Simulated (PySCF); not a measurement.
**C₂H₈BOP: geometry relaxation**

- system: C₂H₈BOP, SMILES CCOBP
- method: PBE0-D3(BJ)/def2-SVP geometry optimisation, gas phase (PySCF 2.14.0)

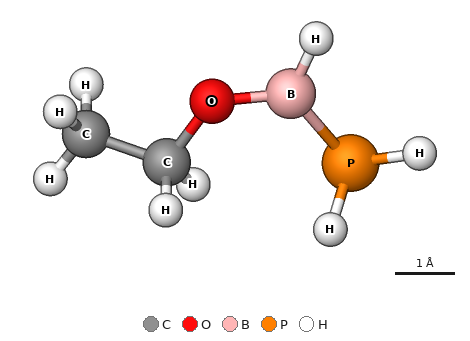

Fig. 1: The structure as given in the input (ball-and-stick view, seen at a tilt). Bond lengths as drawn: B–H 1.16 Å, B–O 1.37 Å, B–P 1.91 Å, C–C 1.50 Å, C–H 1.06 to 1.11 Å, C–O 1.41 Å and H–P 1.38 to 1.40 Å.

Input file
```
{"job": {"xc": "PBE0", "basis": "def2-SVP", "d3": "d3bj", "grid": 1, "shake": 0.01, "kind": "geom"}, "charge": 0, "multiplicity": 1}
C     -2.058280    -0.497920    -0.409160
C     -0.677770    -0.415630     0.160870
O     -0.158630     0.883330    -0.023570
B      1.169130     1.175120    -0.187220
P      2.531600    -0.162680    -0.270370
H     -2.061480    -0.241510    -1.478680
H     -2.705550     0.253490     0.083640
H     -2.477280    -1.461050    -0.274110
H     -0.023580    -1.145980    -0.305830
H     -0.697320    -0.628650     1.248900
H      1.374660     2.303750    -0.346440
H      3.545360     0.646000     0.248150
H      2.244970    -0.725150     0.959750
```

The first line tells a small driver script what to run in PySCF; the rest is the geometry in Å.

Hardware: 1 CPU thread, shared host.

Launched with:
```bash
OMP_NUM_THREADS=1 python <driver script> task.json out
```

What the program printed
```
step   0  E = -521.90255378  max force = 0.035346
step   1  E = -521.90741228  max force = 0.006219
step   2  E = -521.90777799  max force = 0.001162
step   3  E = -521.90786611  max force = 0.001198
step   4  E = -521.90792774  max force = 0.002580
step   5  E = -521.90798740  max force = 0.000824
step   6  E = -521.90799731  max force = 0.000307
optimisation converged
```

Trajectory as extended XYZ (Å, eV, eV/Å), 7 frames, from step=0 to step=6
```
13
Properties=species:S:1:pos:R:3:forces:R:3 step=0 energy=-14201.69186
C    -2.0583   -0.4979   -0.4092    0.0341   1.8176  -0.2011
C    -0.6778   -0.4156    0.1609    0.0274   0.3086   0.5483
O    -0.1586    0.8833   -0.0236    0.8873   0.2468  -0.1226
B     1.1691    1.1751   -0.1872   -1.5904  -1.1637   0.2748
P     2.5316   -0.1627   -0.2704    0.0138  -0.0281  -0.8868
H    -2.0615   -0.2415   -1.4787    0.0797  -0.1292  -0.0586
H    -2.7056    0.2535    0.0836    0.0608  -0.2311  -0.0430
H    -2.4773   -1.4610   -0.2741   -0.6051  -1.3911   0.1877
H    -0.0236   -1.1460   -0.3058    0.4127  -0.4918  -0.2687
H    -0.6973   -0.6287    1.2489    0.0246  -0.0347  -0.1439
H     1.3747    2.3037   -0.3464    0.4221   1.3022  -0.2319
H     3.5454    0.6460    0.2482    0.5157   0.3918   0.0873
H     2.2450   -0.7251    0.9597   -0.2825  -0.5972   0.8586
13
Properties=species:S:1:pos:R:3:forces:R:3 step=1 energy=-14201.82406
C    -2.0382   -0.5326   -0.5863   -0.1185  -0.3198   0.0723
C    -0.6562   -0.4457    0.0112    0.0280  -0.1308  -0.0178
O    -0.1750    0.8772   -0.1193    0.0732   0.0559   0.1288
B     1.1211    1.2280   -0.0462   -0.0247   0.0755  -0.2436
P     2.5419   -0.0834    0.0525    0.0031   0.0388   0.3102
H    -2.0171   -0.3046   -1.6595    0.0087   0.0197  -0.0835
H    -2.7123    0.1827   -0.0974   -0.0360   0.0625   0.0285
H    -2.4622   -1.5479   -0.4528    0.1457   0.2322  -0.0398
H     0.0384   -1.1570   -0.4805   -0.0549   0.0976  -0.0005
H    -0.6815   -0.7138    1.0809    0.0015   0.0180   0.0431
H     1.3596    2.4102   -0.2074    0.0085  -0.1430   0.0549
H     3.5364    0.7684    0.6216   -0.0757  -0.0464  -0.0375
H     2.1542   -0.6878    1.2982    0.0411   0.0399  -0.2151
13
Properties=species:S:1:pos:R:3:forces:R:3 step=2 energy=-14201.83401
C    -2.0388   -0.5355   -0.5762   -0.0374  -0.0367   0.0185
C    -0.6521   -0.4402    0.0100    0.0217  -0.0597  -0.0195
O    -0.1724    0.8833   -0.1265    0.0148   0.0314   0.0500
B     1.1259    1.2252   -0.0770   -0.0169   0.0377   0.0213
P     2.5473   -0.0790    0.0558    0.0088   0.0213   0.0383
H    -2.0264   -0.3053   -1.6518    0.0042   0.0071   0.0067
H    -2.7161    0.1756   -0.0803    0.0047   0.0004  -0.0081
H    -2.4447   -1.5502   -0.4426    0.0239   0.0273  -0.0095
H     0.0385   -1.1419   -0.4945   -0.0149   0.0019  -0.0012
H    -0.6619   -0.7084    1.0811   -0.0087   0.0172  -0.0017
H     1.3710    2.4036   -0.2144    0.0231  -0.0341  -0.0446
H     3.5122    0.7732    0.6631   -0.0176   0.0002   0.0002
H     2.1265   -0.7070    1.2678   -0.0056  -0.0140  -0.0503
13
Properties=species:S:1:pos:R:3:forces:R:3 step=3 energy=-14201.83641
C    -2.0336   -0.5385   -0.5689    0.0100   0.0580  -0.0092
C    -0.6463   -0.4351    0.0149   -0.0004   0.0076   0.0015
O    -0.1724    0.8918   -0.1216   -0.0362   0.0228   0.0190
B     1.1255    1.2348   -0.0830   -0.0064  -0.0616   0.0235
P     2.5394   -0.0755    0.0481    0.0336   0.0510  -0.0440
H    -2.0220   -0.3063   -1.6444   -0.0028   0.0026   0.0157
H    -2.7157    0.1680   -0.0727    0.0078  -0.0115  -0.0057
H    -2.4286   -1.5551   -0.4374   -0.0190  -0.0438   0.0028
H     0.0448   -1.1325   -0.4928    0.0054  -0.0139  -0.0023
H    -0.6527   -0.7017    1.0865   -0.0037   0.0040  -0.0069
H     1.3791    2.4080   -0.2318    0.0083   0.0143  -0.0352
H     3.4926    0.7667    0.6838    0.0143  -0.0001   0.0214
H     2.0990   -0.7312    1.2340   -0.0110  -0.0295   0.0191
13
Properties=species:S:1:pos:R:3:forces:R:3 step=4 energy=-14201.83809
C    -2.0412   -0.5351   -0.5595    0.0682   0.1327  -0.0385
C    -0.6527   -0.4374    0.0231   -0.0083   0.0641   0.0280
O    -0.1721    0.8887   -0.1141    0.0031  -0.0852  -0.0221
B     1.1287    1.2231   -0.0929    0.0010  -0.0032   0.0124
P     2.5744   -0.0496    0.0398   -0.0516   0.0156  -0.1241
H    -2.0264   -0.2993   -1.6343   -0.0103  -0.0030   0.0139
H    -2.7220    0.1728   -0.0640    0.0037  -0.0181   0.0079
H    -2.4346   -1.5505   -0.4325   -0.0622  -0.1034   0.0147
H     0.0315   -1.1383   -0.4874    0.0287  -0.0225   0.0073
H    -0.6600   -0.7005    1.0953    0.0053  -0.0173  -0.0069
H     1.3806    2.3908   -0.2681    0.0198   0.0834  -0.0160
H     3.4802    0.7996    0.7307    0.0102   0.0132   0.0383
H     2.1226   -0.7706    1.1786   -0.0077  -0.0564   0.0850
13
Properties=species:S:1:pos:R:3:forces:R:3 step=5 energy=-14201.83971
C    -2.0356   -0.5367   -0.5571    0.0306   0.0383  -0.0155
C    -0.6479   -0.4340    0.0265   -0.0112   0.0424  -0.0011
O    -0.1726    0.8927   -0.1162   -0.0010  -0.0277  -0.0093
B     1.1265    1.2332   -0.0959    0.0005  -0.0205   0.0138
P     2.5638   -0.0492    0.0298   -0.0072   0.0144  -0.0379
H    -2.0224   -0.3030   -1.6321   -0.0034  -0.0011   0.0046
H    -2.7177    0.1700   -0.0624   -0.0023  -0.0074   0.0097
H    -2.4295   -1.5543   -0.4276   -0.0232  -0.0294   0.0051
H     0.0405   -1.1350   -0.4794    0.0071  -0.0116   0.0045
H    -0.6555   -0.6941    1.0994    0.0050  -0.0081  -0.0016
H     1.3802    2.4031   -0.2697    0.0007   0.0244  -0.0076
H     3.4712    0.7861    0.7379    0.0043  -0.0006   0.0124
H     2.1080   -0.7852    1.1616    0.0002  -0.0131   0.0228
13
Properties=species:S:1:pos:R:3:forces:R:3 step=6 energy=-14201.83998
C    -2.0362   -0.5356   -0.5547    0.0045   0.0021  -0.0013
C    -0.6471   -0.4345    0.0255   -0.0038   0.0158   0.0001
O    -0.1714    0.8912   -0.1190   -0.0005  -0.0100  -0.0091
B     1.1272    1.2335   -0.0981    0.0004  -0.0037   0.0073
P     2.5658   -0.0467    0.0275    0.0019   0.0036  -0.0014
H    -2.0267   -0.3011   -1.6294   -0.0010   0.0013   0.0013
H    -2.7160    0.1709   -0.0564   -0.0021  -0.0025   0.0042
H    -2.4331   -1.5532   -0.4246   -0.0013   0.0013   0.0005
H     0.0400   -1.1373   -0.4804    0.0001  -0.0024   0.0006
H    -0.6526   -0.6947    1.0984    0.0029  -0.0039   0.0008
H     1.3793    2.4045   -0.2746   -0.0020   0.0001  -0.0004
H     3.4694    0.7864    0.7440    0.0008  -0.0015  -0.0001
H     2.1106   -0.7899    1.1565    0.0002  -0.0001  -0.0024
```

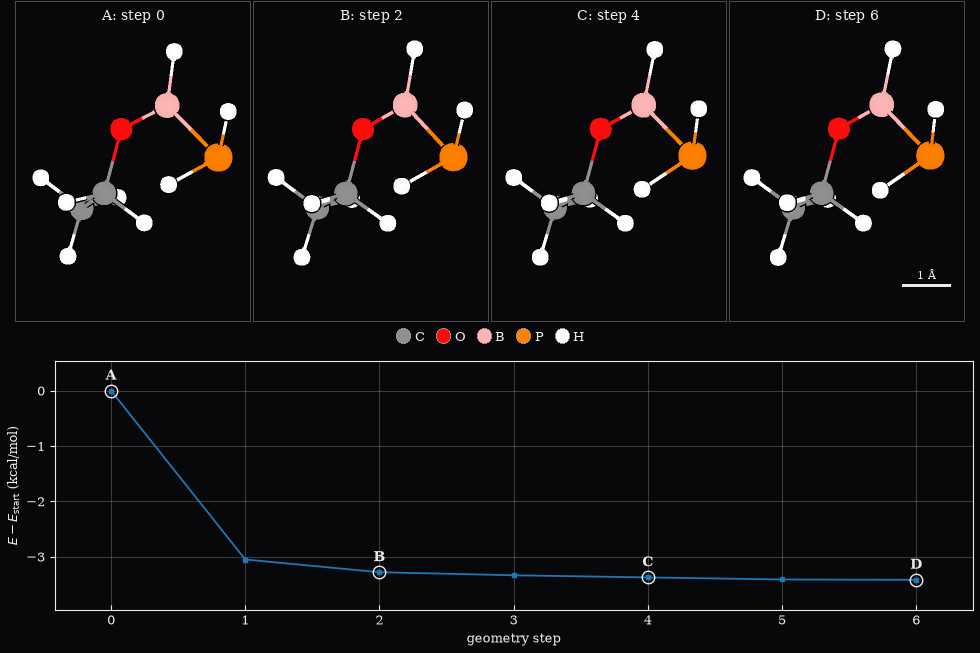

Fig. 2: Frames of the relaxation (ball-and-stick view, seen at a tilt) above the curves, on which the letters mark them (steps are counted from 0).

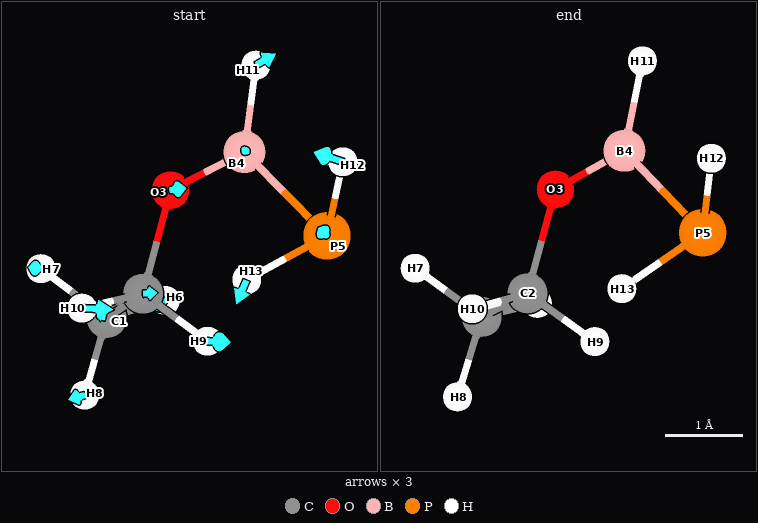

Fig. 3: Before (left) and after (right) the relaxation, at one scale (ball-and-stick view, seen at a tilt). The teal arrows give the displacements, magnified 3 times. The largest move after the best rigid fit is that of H12, 0.19 Å. Largest moves by element: H 0.19 Å, O 0.10 Å, P 0.09 Å, C 0.08 Å, B 0.04 Å. Among the contacts that change: B4–H11 1.158 → 1.211 Å, P5–H13 1.383 → 1.426 Å, C1–H8 1.059 → 1.100 Å, O3–B4 1.369 → 1.343 Å. Among the angles that change: P5–B4–H11 123.3° → 119.7°, B4–P5–H13 95.6° → 99.2°, O3–B4–H11 113.3° → 116.5°. The energy falls by 3.42 kcal/mol in 6 geometry steps. The largest force component goes from 1.8 to 0.016 eV/Å. (Atoms are counted from 1 in the order of the input.)

Key numbers

```json
{"quantity": "outcome", "value": "converged"}
{"quantity": "total energy", "value": "−521.907997 hartree"}
{"quantity": "dipole moment", "value": "1.85 D"}
{"quantity": "point group", "value": "C1"}
{"quantity": "wall time", "value": "29 s"}
{"quantity": "peak memory", "value": "0.47 GiB"}
```

Hardware: one thread of Arm Neoverse V1. The machine was shared with other jobs.
